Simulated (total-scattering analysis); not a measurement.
# Pair distribution function of liquid Mo

400 atoms of liquid Mo at 1920 K were simulated by classical molecular dynamics, SNAP potential (Zuo et al., J. Phys. Chem. A 124, 731 (2020)). The density is 9.38 g/cm³. All curves are averages over 8.0 ps. How it was made: 400 atoms placed at random at 9.37 g/cm³, melted at 3910 K for 8 ps, cooled at 200 K/ps. This is an undercooled liquid, since Mo melts at about 2896 K.

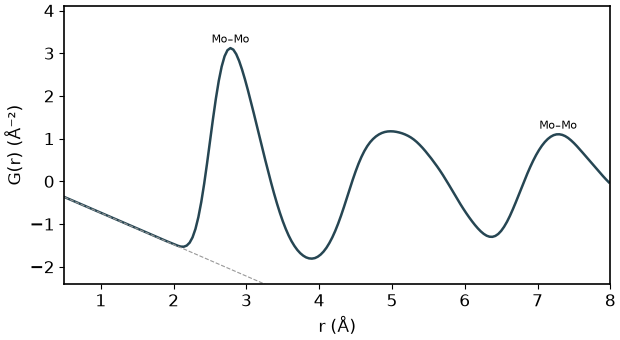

The first peak marks the nearest neighbours, whose g(r) is highest at 2.72 Å; up to the first minimum of g(r), at 3.88 Å, there are 13.6 of them. g(r) is still 0.4 there, so the count depends on where the shell is taken to end. Further peaks are lower, because the order fades with distance. The dashed line is −4πρ₀r, with 0.0589 atoms per Å³; G(r) runs along it at small r, where there are no pairs. The curve includes the broadening of a measurement up to Q = 18 Å⁻¹ with a Lorch window.

Measured cost: 11 min on 1 thread of Arm Neoverse V2, shared host (LAMMPS, dynamics of 33684 steps in all, Mo, 400 atoms).
